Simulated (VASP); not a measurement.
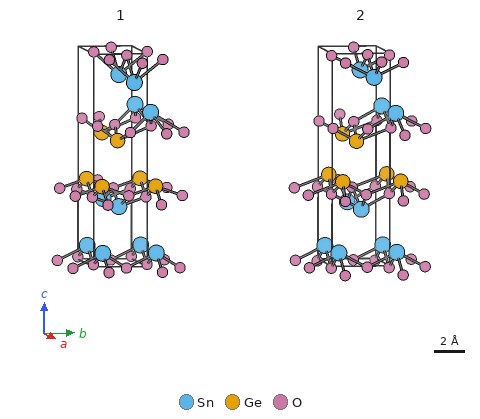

Two geometries of a crystal of Sn$_{2}$GeO$_{3}$ (a generated structure, set up in P1), drawn at one scale. One is the start of a relaxation, the other its converged end. The picture is a ball-and-stick view of the cell of the calculation, repeated 2 × 1 × 1 with one cell outlined, seen slightly off an axis.

All numbers below come from Kohn-Sham DFT of a periodic cell, PBE, VASP PAW PBE potentials, recommended in VASP. (plane-wave cutoff 520 eV; k-point mesh 6 × 6 × 2; occupations gaussian; smearing width 0.15 eV; no spin polarisation)

### Which geometry has the lower energy?

Structure 2 is the relaxed one. The run lets cell and atoms move. Over 60 geometry steps the energy falls by 337 meV per atom. Largest force component: 6.4 eV/Å at the start, 0.018 eV/Å at the end. Pressure: 7.14 GPa at the start and −0.05 GPa at the end. The atom that moves furthest relative to the cell is a Sn atom (0.37 Å along [−3 3 −1]). Largest moves by element: Sn 0.37 Å, Ge 0.35 Å, O 0.33 Å. The volume changes by −1.2 %, with a 3.860 → 3.526 Å (−8.7 %), b 3.822 → 4.140 Å (+8.3 %), c 14.807 → 14.787 Å (−0.1 %), α 91.9° → 91.7°, β 89.7° → 90.0°, γ 89.4° → 90.0°. Near-neighbour distances that change, for instance: Ge–O 1.982 → 2.597 Å, O–Sn 2.594 → 2.204 Å, O–Sn 2.571 → 2.182 Å, O–Sn 2.036 → 2.416 Å. Bond angles that change, for instance: Sn–O–Sn 100.7° → 127.8°, O–Sn–O 100.7° → 127.8°, Sn–O–Ge 91.3° → 110.3°. The space group stays P1 (No. 1).

Limits of the set-up: without a dispersion correction the spacing of layers or molecules that only dispersion holds together is unreliable.

The PBE cell relaxation behind this (12 atoms in its input) took 73 min of wall time on 4 MPI ranks of Intel Xeon Platinum 8488C (Sapphire Rapids). Command: `mpirun -np 4 vasp_std > vasp.out`. The host was shared, so the time is rough.
